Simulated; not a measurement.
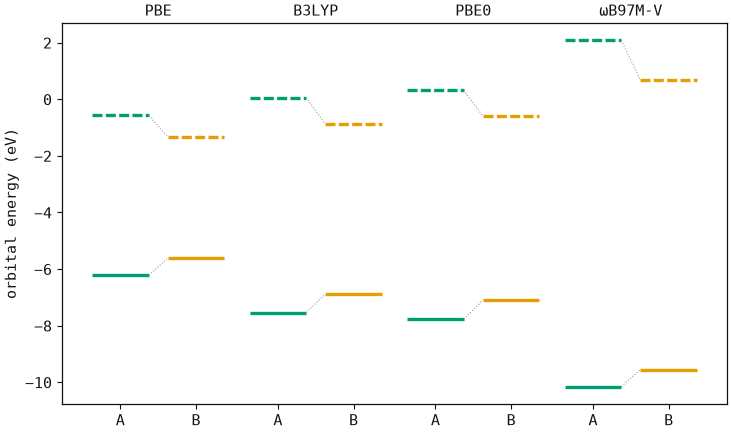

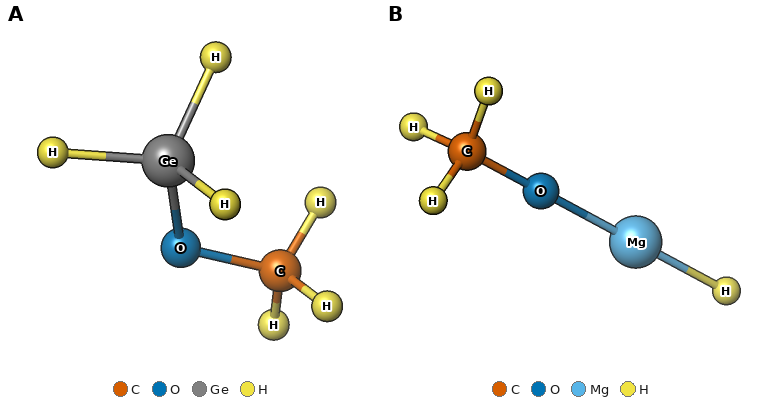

One change: A, CH₆GeO (SMILES C[O][GeH3]), becomes B, CH₄MgO (SMILES C[O][MgH]). GeH₃ on O is replaced by MgH. HOMO (solid) and LUMO (dashed) computed in def2-TZVPP at PBE0-D4/def2-TZVP geometries, both minima by their frequencies, gas phase. Empty levels above zero depend strongly on the basis.

Q: What does the change do to HOMO and LUMO?

A: PBE: the HOMO rises by 0.59 eV, the LUMO falls by 0.76 eV, and the separation goes from 5.64 to 4.30 eV. B3LYP: the HOMO rises by 0.64 eV, the LUMO falls by 0.93 eV, and the separation goes from 7.59 to 6.02 eV. PBE0: the HOMO rises by 0.67 eV, the LUMO falls by 0.90 eV, and the separation goes from 8.08 to 6.52 eV. ωB97M-V: the HOMO rises by 0.60 eV, the LUMO falls by 1.38 eV, and the separation goes from 12.23 to 10.25 eV.

Q: Do the functionals agree on the effect?

A: They agree on the direction for both levels; the HOMO shift lies between 0.59 and 0.67 eV and the LUMO shift between −1.38 and −0.76 eV, while the separations themselves differ by up to 6.6 eV between functionals.
